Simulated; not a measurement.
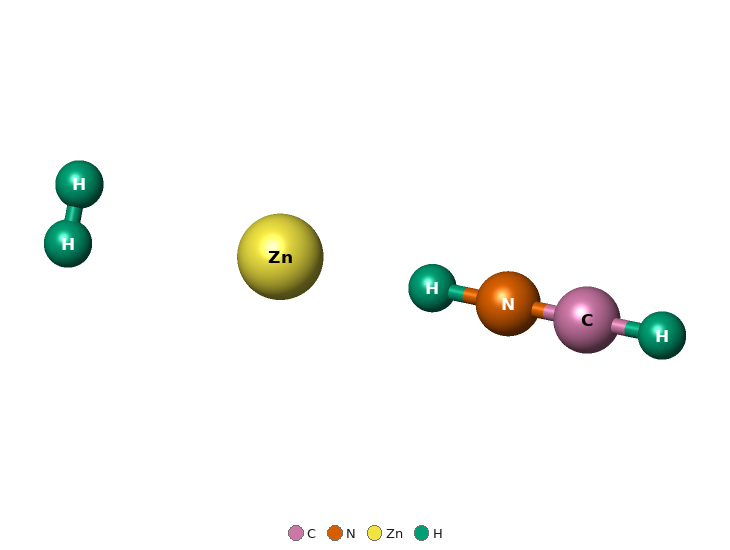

State: charge +1, singlet. The computed structure is the end point of a PBE0-D4/def2-TZVP optimisation. No frequency run is at hand to confirm it as a minimum. Properties computed with RKS PBE0-D4/def2-TZVPP.

Computed properties:

The species is CH₄NZn⁺.
- HOMO energy (Kohn–Sham orbital): −11.19 eV
- LUMO energy (Kohn–Sham orbital): −6.90 eV
- HOMO–LUMO gap: 4.28 eV
- dispersion correction: −6.3 kJ/mol

A run of the PBE0-D4/def2-TZVPP calculation behind this (7 atoms in its input) took 2.9 s of wall time on 2 threads of Arm Neoverse V1. The host was shared, so the time is rough. The program was a development build.
